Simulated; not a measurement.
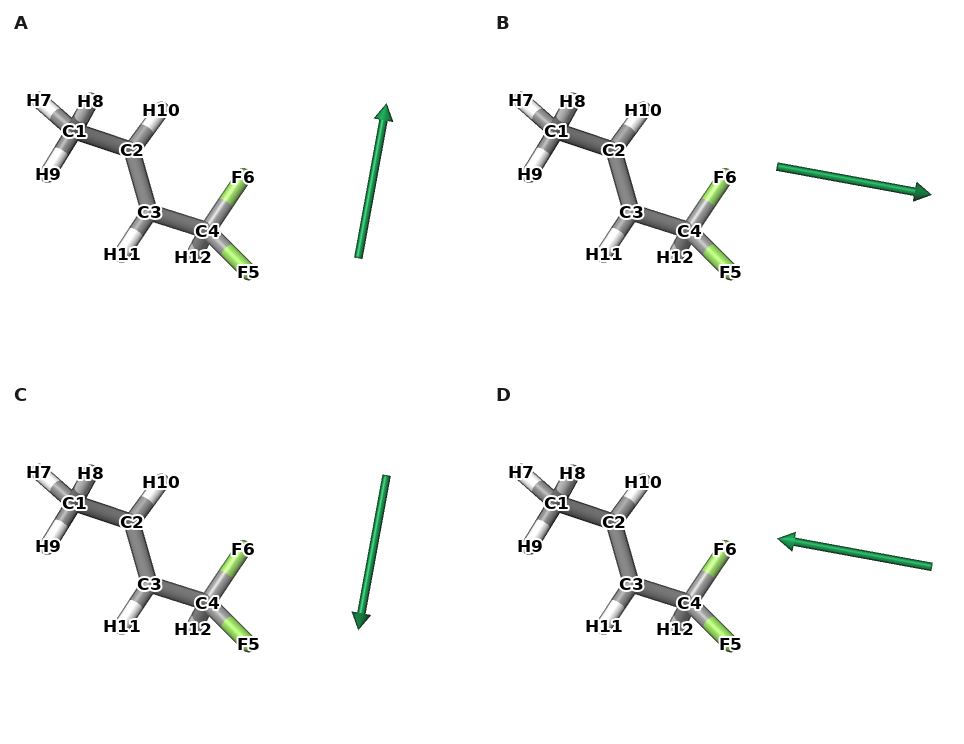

The same molecule four times, each with an arrow. The geometry was computed by an optimisation with PBE0-D4/def2-TZVP. Properties computed with RKS PBE0-D4/def2-TZVP.

### Which arrow points along the dipole moment, from the negative to the positive end?

D. The dipole moment is 2.49 D; it points from the side of F5 to the side of H7 (the outermost atoms at the two ends).

Time and hardware: a run of the PBE0-D4/def2-TZVP relaxation behind this (12 atoms in its input) needed 30 s on 4 threads of Arm Neoverse V1. The host was shared with other jobs. The program was a development build.
